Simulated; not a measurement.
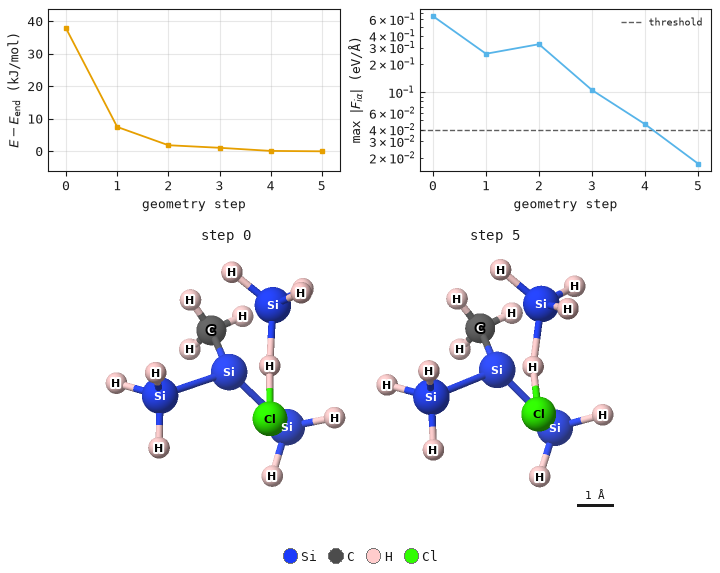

First and last geometry of a constrained relaxation of CH$_{13}$ClSi$_{4}$, with the history of the run. The picture is a ball-and-stick view, seen at a tilt.

The reaction that was planned forms Si1–Cl7, Si2–H6 and breaks Si1–Si2, H6–Cl7 (atoms numbered from 1 in input order).

These are results of an electronic-structure code, RKS PBE0-D4/def2-SVP, not measurements.

Input file:
```yaml
crystal:
  periodic: [false, false, false]
  atoms:
    - {symbol: Si, position_ang: [-0.217100, -0.120600, -0.304300]}
    - {symbol: Si, position_ang: [1.765600, -0.049000, 1.426800]}
    - {symbol: Si, position_ang: [-0.106700, 1.806300, -1.627600]}
    - {symbol: Si, position_ang: [-2.159600, -0.755500, 0.835200]}
    - {symbol: C, position_ang: [0.465800, -1.620000, -1.299800]}
    - {symbol: H, position_ang: [0.418100, 1.141400, 1.540500]}
    - {symbol: Cl, position_ang: [-0.712800, 2.298100, 1.788400]}
    - {symbol: H, position_ang: [2.832200, 0.058800, 0.425300]}
    - {symbol: H, position_ang: [1.678900, -1.473900, 1.767100]}
    - {symbol: H, position_ang: [2.349200, 0.556400, 2.629800]}
    - {symbol: H, position_ang: [-1.397400, 2.492200, -1.634800]}
    - {symbol: H, position_ang: [0.939200, 2.733500, -1.202400]}
    - {symbol: H, position_ang: [0.174600, 1.467300, -3.031500]}
    - {symbol: H, position_ang: [-2.638800, -2.067900, 0.374300]}
    - {symbol: H, position_ang: [-1.963600, -0.864100, 2.279100]}
    - {symbol: H, position_ang: [-3.243600, 0.185000, 0.556700]}
    - {symbol: H, position_ang: [0.509900, -2.519100, -0.692200]}
    - {symbol: H, position_ang: [-0.162300, -1.839600, -2.159500]}
    - {symbol: H, position_ang: [1.468300, -1.429400, -1.671100]}
basis:
  gaussian: {orbitals: def2-SVP}
hamiltonian: {xc: pbe0, dispersion: d4}
relax: {f_tol: 0.04, max_steps: 150, escape_saddle: false, constraints: [{distance: [0, 6]}, {distance: [1, 5]}, {distance: [0, 1]}, {distance: [5, 6]}]}
```

Command:
```bash
dft run in.yaml --threads 4 --pin off --events-out ev --progress --plain --max-ram 66560MiB --backend cuda --devices 0, --max-vram 37GiB
```

### What do the curves and the structures tell?

It converged. Over 5 geometry steps the energy falls by 37.8 kJ/mol. The largest force component left free by the constraints goes from 0.65 to 0.017 eV/Å. The atom that moves furthest after the best rigid fit is H10 (0.45 Å). By element the largest moves are H 0.45 Å, Cl 0.14 Å, Si 0.10 Å, C 0.07 Å. Some distances before and after: Si1–H6 2.324 → 2.070 Å, Si1–C5 1.925 → 1.889 Å, Si3–H13 1.471 → 1.501 Å, Si3–H11 1.462 → 1.490 Å. Bond angles that change, for instance: Si2–H6–Cl7 173.4° → 153.4°, H6–Si2–H10 88.5° → 78.2°, Si3–Si1–Si4 122.5° → 116.6°.

| step | E − E(0), kJ/mol | largest force component, eV/Å |
| --- | --- | --- |
| 0 | 0.00 | 0.6492 |
| 1 | -30.32 | 0.2574 |
| 2 | -35.95 | 0.3256 |
| 3 | -36.74 | 0.1055 |
| 4 | -37.70 | 0.0456 |
| 5 | -37.82 | 0.0173 |

Time and hardware: the PBE0-D4/def2-SVP run behind this (19 atoms in its input) took 41 s on one NVIDIA H100 GPU, with 4 threads of AMD EPYC 7R13. The host and GPU were shared, and the program was a development build.
